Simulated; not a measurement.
## Single-point calculation of BaFe₂Se₂O (part 1 of 2)

The run: single-point calculation of BaFe₂Se₂O (12 atoms in the cell). Method and program: DFT PBE+U, scalar-relativistic, plane waves, PAW, Ueff = 4 eV on Fe d, spin-polarised.

Figures and captions count atoms from 1; the log counts them from 0 in places.

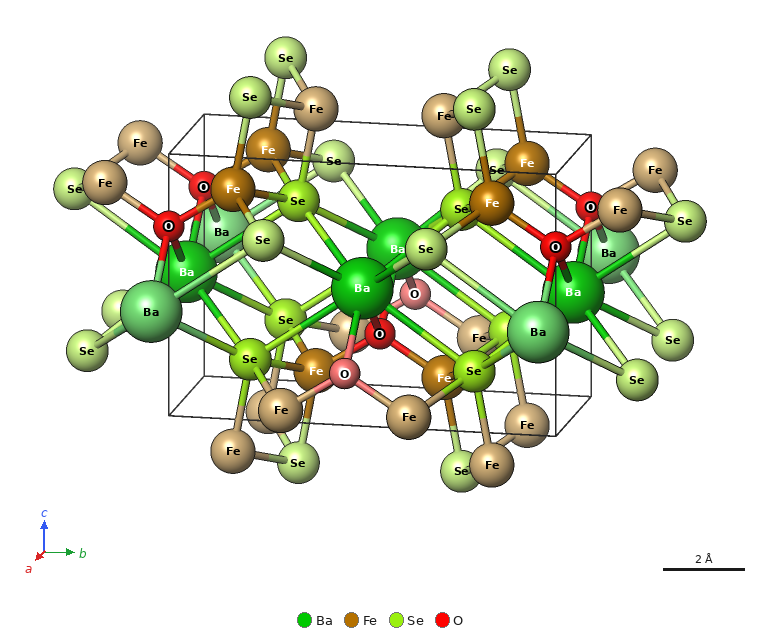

**Figure 1.** The structure as given in the input (ball-and-stick view of the cell of the calculation, seen slightly off an axis; neighbours outside the cell are drawn fainter).

## Input file
```yaml
crystal:
  lattice:
    - [4.1332, 0.0, 0.0]
    - [0.0, 9.8518, 0.0]
    - [0.0, 0.0, 6.7188]
  atoms:
    - { symbol: Ba, position: [0.5, 0.0, 0.473913] }
    - { symbol: Ba, position: [0.0, 0.5, 0.526087] }
    - { symbol: Fe, position: [0.5, 0.334469, 0.122486], spin: 4.0 }
    - { symbol: Fe, position: [0.0, 0.834469, 0.877514], spin: 4.0 }
    - { symbol: Fe, position: [0.5, 0.665531, 0.122486], spin: 4.0 }
    - { symbol: Fe, position: [0.0, 0.165531, 0.877514], spin: 4.0 }
    - { symbol: Se, position: [0.5, 0.710717, 0.767992] }
    - { symbol: Se, position: [0.5, 0.289283, 0.767992] }
    - { symbol: Se, position: [0.0, 0.210717, 0.232008] }
    - { symbol: Se, position: [0.0, 0.789283, 0.232008] }
    - { symbol: O, position: [0.5, 0.5, 0.276486] }
    - { symbol: O, position: [0.0, 0.0, 0.723514] }
basis:
  ecutwfc: 420
  ecutrho_ratio: 4
kpoints:
  mp_grid: { grid: [4, 2, 2] }
hamiltonian:
  xc: pbe
  hubbard: { sites: [{ species: Fe, l: d, u_eff: 4.0 }] }
  pseudopotentials: { kind: paw, frozen_core: stored }
scf:
  occupations: { method: gaussian, width: 0.05 }
output:
  forces: true
  stress: true
  eigenvalues: true
  populations: true
  hubbard: { sites: [{ species: Fe, l: d }] }
magnetization:
  spin_polarized: true
```

Run as:
```bash
dft run input.yaml --threads 8 --pin off --max-ram 22528MiB --backend cpu --events-out ev --progress --plain --runs-dir out
```

## Log
```
Ba: projections on atomic orbitals take those of the free atom [Kr 4d10] 5s2 5p6 6s2, of charge +0.00 (hamiltonian.pseudopotentials.projection_atoms); the dataset's partial waves leave at most 9.7e-6 of an orbital's norm unspanned inside its sphere
Fe: projections on atomic orbitals take those of the free atom [Ne] 3s2 3p6 3d6 4s2, of charge +0.00 (hamiltonian.pseudopotentials.projection_atoms); the dataset's partial waves leave at most 1.1e-6 of an orbital's norm unspanned inside its sphere
Se: projections on atomic orbitals take those of the free atom [Ar] 3d10 4s2 4p4, of charge +0.00 (hamiltonian.pseudopotentials.projection_atoms); the dataset's partial waves leave at most 2.3e-6 of an orbital's norm unspanned inside its sphere
O: projections on atomic orbitals take those of the free atom [He] 2s2 2p4, of charge +0.00 (hamiltonian.pseudopotentials.projection_atoms); the dataset's partial waves leave at most 1.9e-8 of an orbital's norm unspanned inside its sphere
Engine: dft, x86_64-unknown-linux-gnu
Pseudopotentials: kind: paw
Pseudopotential: Ba, paw, valence charge 10, recommended cutoff 420 eV (normal), Ba.paw
Pseudopotential: Fe, paw, valence charge 16, recommended cutoff 420 eV (normal), Fe.paw
Pseudopotential: Se, paw, valence charge 16, recommended cutoff 420 eV (normal), Se.paw
Pseudopotential: O, paw, valence charge 6, recommended cutoff 420 eV (normal), O.paw
Functional definition: PBE
  parameter kappa = 0.804
  parameter beta = 0.06672455060314922
  exchange = pbe_x(kappa = kappa, mu = beta*pi^2/3)
  correlation = pbe_c(beta = beta)
Crystal: 12 atoms, lattice volume = 273.586 Å³
Basis set: ecut = 420 eV, 5339 PW (Γ), exchange–correlation on 60×144×90 points (8 copies of the dense FFT grid, shifted against one another)
Bands: 106, of which v1, the nominal top of the filled ones, is band 80 counted from 1 (79 counted from 0)
Symmetry: 8 space group operations
Space group: Pmmn (ITA 59), of the structure as read, at distance tolerance 6.5e-5 Å
Magnetic group: BNS 59.405 (UNI 503), of the structure as read, at distance tolerance 6.5e-5 Å
k-points: 12 of 16
Non-local potential: Ba, projectors of the file, l = 0: 3, l = 1: 2, l = 2: 2, l = 3: 2
Non-local potential: Fe, projectors of the file, l = 0: 3, l = 1: 2, l = 2: 3, l = 3: 1
Non-local potential: Se, projectors of the file, l = 0: 2, l = 1: 2, l = 2: 3, l = 3: 1
Non-local potential: O, projectors of the file, l = 0: 2, l = 1: 2, l = 2: 1
PAW form: soft (Blöchl's): semilocal exchange-correlation on the pseudo side does not see the compensation charge
PAW one-centre angular grid: Ba, 194 points (default); XC on 64 Gauss nodes
PAW one-centre angular grid: Fe, 590 points (default); XC on 64 Gauss nodes
PAW one-centre angular grid: Se, 590 points (default); XC on 64 Gauss nodes
PAW one-centre angular grid: O, 110 points (default); XC on 64 Gauss nodes
Initial density: superposition of atomic densities (chi_scale 0.1, normalization cell, long waves kept (reshape's long-wave potential 0.12 eV rms))
Starting moments: Σ|m| = 16 μB on 4 of 12 sites
Initial wavefunctions: pseudopotential atomic-orbital guess
Functional: x = pbe(κ = 0.804, μ = 0.2195149727645171), c = pbe(β = 0.06672455060314922)
SCF iter   1: F=—  HF=-52836.984056 eV  |F-HF|=—  |Δ(HF+E_count)|=         —  Δρ=5.27e-2 (↑3.05e-2 ↓5.27e-2)  dr2=4.41e1  dr2_m=7.23e-1  M=16.510 μB ∫|m|=17.325 μB  β_m=1.00  ethr=3.10e-3  ⟨swp⟩=10.6  Hψ=12673  notcnv=0  defer=15
preconditioner: auto → Kerker (q_TF=auto, 2.495 Å⁻¹)  [metal: Δε(μ)=0.036 eV  Ē_g=9.999 eV  σ=0.050 eV  W_gap=0.36  n_scr=76 (ndim 8)  ℏωp=20.6 eV  f_vac=0.025  D(μ)=9.02/eV (n_scr^D=64)]
spin=Collinear: Kerker preconditioning applied to the charge; magnetization (m = ρ↑ − ρ↓) channel mixes plain (no charge-response kernel on spin).
SCF iter   2: F=—  HF=-52833.673944 eV  |F-HF|=—  |Δ(HF+E_count)|=    3.31e0  Δρ=2.02e-2 (↑1.97e-2 ↓2.02e-2)  dr2=1.42e1  dr2_m=1.94e-1  M=16.000 μB ∫|m|=16.615 μB  β_m=0.30  ethr=3.10e-3  ⟨swp⟩=3.1  Hψ=4557  notcnv=0  defer=321
SCF iter   3: F=—  HF=-52832.586742 eV  |F-HF|=—  |Δ(HF+E_count)|=    1.09e0  Δρ=1.84e-2 (↑1.43e-2 ↓1.84e-2)  dr2=6.03e0  dr2_m=3.16e-1  M=16.000 μB ∫|m|=16.309 μB  β_m=0.30  ethr=3.10e-3  ⟨swp⟩=3.2  Hψ=3258  notcnv=0  defer=328
SCF iter   4: F=—  HF=-52831.691280 eV  |F-HF|=—  |Δ(HF+E_count)|=   8.95e-1  Δρ=1.44e-2 (↑1.43e-2 ↓1.44e-2)  dr2=6.27e-1  dr2_m=4.26e-1  M=16.000 μB ∫|m|=16.171 μB  β_m=0.30  ethr=3.10e-3  ⟨swp⟩=3.4  Hψ=4161  notcnv=0  defer=350
SCF iter   5: F=—  HF=-52832.078186 eV  |F-HF|=—  |Δ(HF+E_count)|=   3.87e-1  Δρ=1.57e-2 (↑9.80e-3 ↓1.57e-2)  dr2=5.06e-1  dr2_m=3.49e-1  M=16.000 μB ∫|m|=16.135 μB  β_m=0.30  ethr=3.92e-4  ⟨swp⟩=2.8  Hψ=4053  notcnv=0  defer=352
SCF iter   6: F=—  HF=-52832.331962 eV  |F-HF|=—  |Δ(HF+E_count)|=   2.54e-1  Δρ=1.02e-2 (↑1.02e-2 ↓8.93e-3)  dr2=1.16e-1  dr2_m=2.06e-1  M=16.000 μB ∫|m|=16.139 μB  β_m=0.30  ethr=3.16e-4  ⟨swp⟩=2.7  Hψ=3813  notcnv=0  defer=352
SCF iter   7: F=—  HF=-52832.556713 eV  |F-HF|=—  |Δ(HF+E_count)|=   2.25e-1  Δρ=8.42e-3 (↑8.42e-3 ↓7.13e-3)  dr2=6.99e-2  dr2_m=1.29e-1  M=16.000 μB ∫|m|=16.135 μB  β_m=0.30  ethr=7.28e-5  ⟨swp⟩=2.6  Hψ=4279  notcnv=0  defer=352
SCF iter   8: F=—  HF=-52832.776112 eV  |F-HF|=—  |Δ(HF+E_count)|=   2.19e-1  Δρ=7.24e-3 (↑5.72e-3 ↓7.24e-3)  dr2=1.38e-2  dr2_m=1.02e-1  M=16.000 μB ∫|m|=16.123 μB  β_m=0.30  ethr=4.37e-5  ⟨swp⟩=2.5  Hψ=3957  notcnv=0  defer=353
Mixer restart at iter 8: flushing history
spin-set hold released at iteration 8 (site moments contracting): the magnetisation degrees of freedom join the quasi-Newton model from the next iteration; the mixer history was flushed
SCF iter   9: F=—  HF=-52832.946837 eV  |F-HF|=—  |Δ(HF+E_count)|=   1.71e-1  Δρ=8.85e-3 (↑4.50e-3 ↓8.85e-3)  dr2=2.94e-2  dr2_m=1.02e-1  M=16.000 μB ∫|m|=16.114 μB  β_m=0.65  ethr=8.60e-6  ⟨swp⟩=2.5  Hψ=4362  notcnv=0  defer=349
SCF iter  10: F=—  HF=-52833.277022 eV  |F-HF|=—  |Δ(HF+E_count)|=   3.30e-1  Δρ=1.18e-2 (↑2.81e-3 ↓1.18e-2)  dr2=7.79e-2  dr2_m=1.12e-1  M=16.000 μB ∫|m|=16.094 μB  β_m=0.47  ethr=8.60e-6  ⟨swp⟩=2.2  Hψ=4445  notcnv=0  defer=349
SCF iter  11: F=—  HF=-52833.682994 eV  |F-HF|=—  |Δ(HF+E_count)|=   4.06e-1  Δρ=1.32e-2 (↑2.54e-3 ↓1.32e-2)  dr2=1.10e-1  dr2_m=1.40e-1  M=16.000 μB ∫|m|=16.062 μB  β_m=0.77  ethr=8.60e-6  ⟨swp⟩=2.6  Hψ=4990  notcnv=0  defer=349
SCF iter  12: F=—  HF=-52834.132632 eV  |F-HF|=—  |Δ(HF+E_count)|=   4.50e-1  Δρ=6.87e-3 (↑3.64e-3 ↓6.87e-3)  dr2=2.78e-2  dr2_m=5.45e-2  M=16.000 μB ∫|m|=16.044 μB  β_m=0.42  ethr=8.60e-6  ⟨swp⟩=3.4  Hψ=5760  notcnv=0  defer=346
SCF iter  13: F=—  HF=-52834.161289 eV  |F-HF|=—  |Δ(HF+E_count)|=   2.87e-2  Δρ=7.64e-3 (↑1.05e-3 ↓7.64e-3)  dr2=4.07e-2  dr2_m=3.84e-2  M=16.000 μB ∫|m|=16.035 μB  β_m=0.73  ethr=8.60e-6  ⟨swp⟩=3.2  Hψ=5657  notcnv=0  defer=341
SCF iter  14: F=—  HF=-52834.323667 eV  |F-HF|=—  |Δ(HF+E_count)|=   1.62e-1  Δρ=3.23e-3 (↑6.28e-4 ↓3.23e-3)  dr2=1.41e-2  dr2_m=5.97e-3  M=16.000 μB ∫|m|=16.043 μB  β_m=0.81  ethr=8.60e-6  ⟨swp⟩=3.5  Hψ=6204  notcnv=0  defer=342
SCF iter  15: F=—  HF=-52834.342669 eV  |F-HF|=—  |Δ(HF+E_count)|=   1.90e-2  Δρ=2.01e-3 (↑2.89e-4 ↓2.01e-3)  dr2=3.55e-3  dr2_m=2.49e-3  M=16.000 μB ∫|m|=16.038 μB  β_m=0.90  ethr=8.60e-6  ⟨swp⟩=2.4  Hψ=4959  notcnv=0  defer=337
SCF iter  16: F=—  HF=-52834.333235 eV  |F-HF|=—  |Δ(HF+E_count)|=   9.43e-3  Δρ=3.23e-3 (↑7.38e-4 ↓3.23e-3)  dr2=1.09e-2  dr2_m=6.32e-3  M=16.000 μB ∫|m|=16.037 μB  β_m=0.88  ethr=2.22e-6  ⟨swp⟩=2.0  Hψ=4330  notcnv=0  defer=337  recentre
SCF iter  17: F=—  HF=-52834.311507 eV  |F-HF|=—  |Δ(HF+E_count)|=   2.17e-2  Δρ=4.52e-3 (↑2.38e-4 ↓4.52e-3)  dr2=1.51e-2  dr2_m=1.28e-2  M=16.000 μB ∫|m|=16.036 μB  β_m=0.88  ethr=2.22e-6  ⟨swp⟩=2.1  Hψ=4327  notcnv=0  defer=337
SCF iter  18: F=—  HF=-52834.369398 eV  |F-HF|=—  |Δ(HF+E_count)|=   5.79e-2  Δρ=1.61e-3 (↑1.25e-4 ↓1.61e-3)  dr2=2.54e-3  dr2_m=1.60e-3  M=16.000 μB ∫|m|=16.039 μB  β_m=0.94  ethr=2.22e-6  ⟨swp⟩=2.3  Hψ=4527  notcnv=0  defer=337
SCF iter  19: F=—  HF=-52834.382365 eV  |F-HF|=—  |Δ(HF+E_count)|=   1.30e-2  Δρ=5.65e-4 (↑1.29e-4 ↓5.65e-4)  dr2=9.60e-4  dr2_m=1.86e-4  M=16.000 μB ∫|m|=16.041 μB  β_m=0.97  ethr=1.59e-6  ⟨swp⟩=2.8  Hψ=4931  notcnv=0  defer=335
SCF iter  20: F=—  HF=-52834.384817 eV  |F-HF|=—  |Δ(HF+E_count)|=   2.45e-3  Δρ=1.91e-4 (↑1.12e-4 ↓1.91e-4)  dr2=4.10e-4  dr2_m=1.88e-5  M=16.000 μB ∫|m|=16.041 μB  β_m=0.91  ethr=6.00e-7  ⟨swp⟩=2.2  Hψ=4423  notcnv=0  defer=335
SCF iter  21: F=—  HF=-52834.385209 eV  |F-HF|=—  |Δ(HF+E_count)|=   3.92e-4  Δρ=1.33e-4 (↑1.33e-4 ↓1.25e-4)  dr2=2.94e-4  dr2_m=4.16e-6  M=16.000 μB ∫|m|=16.041 μB  β_m=0.85  ethr=2.56e-7  ⟨swp⟩=2.8  Hψ=5016  notcnv=0  defer=335
SCF iter  22: F=—  HF=-52834.385286 eV  |F-HF|=—  |Δ(HF+E_count)|=   7.66e-5  Δρ=1.01e-4 (↑5.77e-5 ↓1.01e-4)  dr2=9.43e-5  dr2_m=4.22e-6  M=16.000 μB ∫|m|=16.041 μB  β_m=0.92  ethr=1.84e-7  ⟨swp⟩=2.0  Hψ=4110  notcnv=0  defer=335
SCF iter  23: F=—  HF=-52834.385330 eV  |F-HF|=—  |Δ(HF+E_count)|=   4.44e-5  Δρ=4.11e-5 (↑4.11e-5 ↓3.40e-5)  dr2=3.90e-5  dr2_m=1.63e-7  M=16.000 μB ∫|m|=16.041 μB  β_m=0.86  ethr=5.90e-8  ⟨swp⟩=2.0  Hψ=4154  notcnv=0  defer=335
SCF iter  24: F=—  HF=-52834.385342 eV  |F-HF|=—  |Δ(HF+E_count)|=   1.17e-5  Δρ=2.29e-5 (↑1.80e-5 ↓2.29e-5)  dr2=4.67e-6  dr2_m=1.32e-7  M=16.000 μB ∫|m|=16.041 μB  β_m=0.82  ethr=2.44e-8  ⟨swp⟩=2.0  Hψ=3973  notcnv=0  defer=335
SCF iter  25: F=—  HF=-52834.385344 eV  |F-HF|=—  |Δ(HF+E_count)|=   1.63e-6  Δρ=1.10e-5 (↑7.50e-6 ↓1.10e-5)  dr2=9.27e-7  dr2_m=2.38e-8  M=16.000 μB ∫|m|=16.041 μB  β_m=0.89  ethr=2.92e-9  ⟨swp⟩=2.1  Hψ=4052  notcnv=0  defer=335
SCF iter  26: F=—  HF=-52834.385344 eV  |F-HF|=—  |Δ(HF+E_count)|=   3.11e-7  Δρ=2.58e-6 (↑2.51e-6 ↓2.58e-6)  dr2=1.07e-7  dr2_m=2.84e-9  M=16.000 μB ∫|m|=16.041 μB  β_m=0.94  ethr=5.79e-10  ⟨swp⟩=2.0  Hψ=3692  notcnv=0  defer=335
iter 27 met the thresholds in force, and the SCF goes on: an eigenvalue changes by 0.063 meV, over its tolerance of 0.059 meV (output.eigenvalues, Limitations)
SCF iter  27: F=-52834.385344 eV  HF=-52834.385344 eV  |F-HF|=2.11e-9  |Δ(HF+E_count)|=   1.13e-7  Δρ=1.29e-6 (↑8.80e-7 ↓1.29e-6)  dr2=2.39e-8  dr2_m=3.05e-10  M=16.000 μB ∫|m|=16.041 μB  β_m=0.97  ethr=6.25e-11  ⟨swp⟩=16.1  Hψ=14264  notcnv=0
SCF iter  28: F=-52834.385344 eV  HF=-52834.385344 eV  |F-HF|=6.33e-10  |Δ(HF+E_count)|=   4.87e-9  Δρ=5.25e-7 (↑3.09e-7 ↓5.25e-7)  dr2=3.19e-9  dr2_m=8.54e-11  M=16.000 μB ∫|m|=16.041 μB  ethr=1.50e-11  ⟨swp⟩=2.8  Hψ=6736  notcnv=0
SCF 1 converged in 28 iterations: F = -52834.385344 eV  dr2 = 3.19e-9
  greatest PAW one-centre occupation: 1.004 electrons in one spin orbital (limit 2), on the Fe atom at site 5 (counted from 0), in its partial waves of l = 1
Symmetry: 4 space group operations
k-points: 12 of 16 (time reversal used)
Initial density: read from a saved state, or passed on in memory by an earlier SCF of this step, an earlier step, the calling program or the single point that the run made first
Starting moments: Σ|m| = 16 μB on 4 of 12 sites; this step starts from the density that it was given
Initial wavefunctions: those read from a saved state, or passed on in memory by an earlier step or the calling program
iter 1 solved again at ethr=2.00e-12 eV; its pass at ethr=6.25e-7 eV (dr2=3.20e-9 eV) is discarded
SCF iter   1: F=—  HF=-52834.385344 eV  |F-HF|=—  |Δ(HF+E_count)|=         —  Δρ=5.27e-7 (↑3.09e-7 ↓5.27e-7)  dr2=3.20e-9  dr2_m=8.61e-11  M=16.000 μB ∫|m|=16.041 μB  ethr=2.00e-12  ⟨swp⟩=1.4  Hψ=10206  notcnv=0
preconditioner: auto → Resta (q_TF=auto, 2.495 Å⁻¹)  ε∞=4.7  [insulator: Δε(μ)=0.887 eV  Ē_g=10.697 eV  σ=0.050 eV  W_gap=1.00  n_scr=76 (ndim 8)  ℏωp=20.6 eV  f_vac=0.077  D(μ)=0.00/eV (n_scr^D=0)  ε∞_Penn≈4.7]
spin=Collinear: Resta preconditioning applied to the charge; magnetization (m = ρ↑ − ρ↓) channel mixes plain (no charge-response kernel on spin).
SCF iter   2: F=—  HF=-52834.686506 eV  |F-HF|=—  |Δ(HF+E_count)|=   3.01e-1  Δρ=2.72e-3 (↑2.57e-3 ↓2.72e-3)  dr2=2.80e-2  dr2_m=7.36e-3  M=16.000 μB ∫|m|=16.044 μB  ethr=6.25e-7  ⟨swp⟩=2.0  Hψ=13640  notcnv=0
SCF iter   3: F=—  HF=-52834.803940 eV  |F-HF|=—  |Δ(HF+E_count)|=   1.17e-1  Δρ=1.15e-3 (↑1.15e-3 ↓7.33e-4)  dr2=3.77e-3  dr2_m=6.80e-4  M=16.000 μB ∫|m|=16.038 μB  ethr=1.99e-6  ⟨swp⟩=2.4  Hψ=9824  notcnv=0
SCF iter   4: F=—  HF=-52834.830810 eV  |F-HF|=—  |Δ(HF+E_count)|=   2.69e-2  Δρ=4.52e-4 (↑4.52e-4 ↓4.19e-4)  dr2=8.43e-4  dr2_m=3.26e-5  M=16.000 μB ∫|m|=16.039 μB  ethr=6.25e-7  ⟨swp⟩=2.0  Hψ=8880  notcnv=0
SCF iter   5: F=—  HF=-52834.832934 eV  |F-HF|=—  |Δ(HF+E_count)|=   2.12e-3  Δρ=1.97e-4 (↑1.97e-4 ↓9.94e-5)  dr2=1.00e-4  dr2_m=2.42e-5  M=16.000 μB ∫|m|=16.040 μB  ethr=6.25e-7  ⟨swp⟩=2.0  Hψ=7825  notcnv=0
SCF iter   6: F=—  HF=-52834.833314 eV  |F-HF|=—  |Δ(HF+E_count)|=   3.80e-4  Δρ=4.24e-5 (↑4.24e-5 ↓2.68e-5)  dr2=5.02e-6  dr2_m=9.17e-7  M=16.000 μB ∫|m|=16.040 μB  ethr=1.13e-7  ⟨swp⟩=2.0  Hψ=7533  notcnv=0
SCF iter   7: F=—  HF=-52834.833354 eV  |F-HF|=—  |Δ(HF+E_count)|=   3.98e-5  Δρ=1.33e-5 (↑1.33e-5 ↓1.30e-5)  dr2=7.81e-7  dr2_m=1.41e-7  M=16.000 μB ∫|m|=16.040 μB  ethr=5.60e-9  ⟨swp⟩=2.0  Hψ=7493  notcnv=0
SCF iter   8: F=—  HF=-52834.833361 eV  |F-HF|=—  |Δ(HF+E_count)|=   7.02e-6  Δρ=4.32e-6 (↑4.32e-6 ↓3.74e-6)  dr2=4.33e-8  dr2_m=2.87e-8  M=16.000 μB ∫|m|=16.040 μB  ethr=6.25e-11  ⟨swp⟩=3.8  Hψ=9102  notcnv=0
SCF iter   9: F=-52834.833362 eV  HF=-52834.833362 eV  |F-HF|=2.00e-8  |Δ(HF+E_count)|=   1.02e-6  Δρ=2.31e-6 (↑2.31e-6 ↓1.59e-6)  dr2=2.14e-8  dr2_m=2.40e-9  M=16.000 μB ∫|m|=16.040 μB  ethr=5.75e-11  ⟨swp⟩=2.0  Hψ=8565  notcnv=0
SCF iter  10: F=-52834.833362 eV  HF=-52834.833362 eV  |F-HF|=2.00e-8  |Δ(HF+E_count)|=  1.46e-11  Δρ=2.31e-6 (↑2.31e-6 ↓1.59e-6)  dr2=2.14e-8  dr2_m=2.40e-9  M=16.000 μB ∫|m|=16.040 μB  ethr=1.34e-11  ⟨swp⟩=2.0  Hψ=9378  notcnv=0
SCF 2 converged in 10 iterations: F = -52834.833362 eV  dr2 = 2.14e-8
  greatest PAW one-centre occupation: 1.004 electrons in one spin orbital (limit 2), on the Fe atom at site 2 (counted from 0), in its partial waves of l = 1
iter 1 solved again at ethr=1.33e-11 eV; its pass at ethr=3.10e-3 eV (dr2=2.13e-8 eV) is discarded
SCF iter   1: F=—  HF=-52834.833362 eV  |F-HF|=—  |Δ(HF+E_count)|=         —  Δρ=2.31e-6 (↑2.31e-6 ↓1.59e-6)  dr2=2.14e-8  dr2_m=2.40e-9  M=16.000 μB ∫|m|=16.040 μB  β_m=0.30  ethr=1.33e-11  ⟨swp⟩=3.6  Hψ=8207  notcnv=0
preconditioner: auto → Resta (q_TF=auto, 2.495 Å⁻¹)  ε∞=4.7  [insulator: Δε(μ)=1.115 eV  Ē_g=10.717 eV  σ=0.050 eV  W_gap=1.00  n_scr=76 (ndim 8)  ℏωp=20.6 eV  f_vac=0.081  D(μ)=0.00/eV (n_scr^D=0)  ε∞_Penn≈4.7]
spin=Collinear: Resta preconditioning applied to the charge; magnetization (m = ρ↑ − ρ↓) channel mixes plain (no charge-response kernel on spin).
SCF iter   2: F=-52834.833362 eV  HF=-52834.833362 eV  |F-HF|=1.19e-9  |Δ(HF+E_count)|=   4.20e-9  Δρ=1.37e-6 (↑1.37e-6 ↓8.01e-7)  dr2=4.76e-9  dr2_m=1.51e-9  M=16.000 μB ∫|m|=16.040 μB  ethr=1.33e-11  ⟨swp⟩=7.7  Hψ=9488  notcnv=0
SCF 3 converged in 2 iterations: F = -52834.833362 eV  dr2 = 4.76e-9
Symmetry: 2 space group operations
iter 1 solved again at ethr=2.97e-12 eV; its pass at ethr=6.25e-7 eV (dr2=4.75e-9 eV) is discarded
```

The PBE+U single point behind this (12 atoms in its input) took 3.2 min on 8 threads of Intel Xeon at 2.7 GHz, with a peak memory of 3.2 GiB. The host was shared, and the program was a development build.
